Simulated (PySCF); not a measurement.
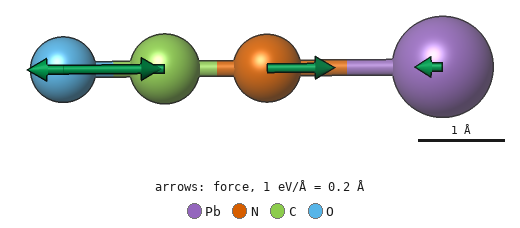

Starting geometry of PbCNO (charge +3) with the computed forces as green arrows. The picture is a ball-and-stick view, seen face on.

Level of theory: RKS r2SCAN, Pb def2-SVP with ECP60, N def2-SVP, C def2-SVP, O def2-SVP; non-relativistic Hamiltonian with scalar-relativistic core potentials; density fitting (PySCF 2.14.0). Set-up: symmetry kept (C∞v).

### What follows when this structure is relaxed?

It isn't relaxed: the largest force vector, on the C atom, is 8.13 eV/Å. The final displacements follow the starting forces only in part (cosine between the two patterns 0.68). Over 5 geometry steps the energy falls by 1.311 eV. The largest force component goes from 8.1 to 0.0034 eV/Å. The Pb atom moves most after the best rigid fit: 0.049 Å. By element the largest moves are Pb 0.049 Å, N 0.042 Å, O 0.023 Å, C 0.016 Å. Some distances before and after: N–Pb 2.061 → 1.970 Å, C–N 1.200 → 1.258 Å, C–O 1.190 → 1.151 Å. Cost: 2.1 min on 2 threads of Arm Neoverse V1, on a shared host, peak memory 0.39 GiB.
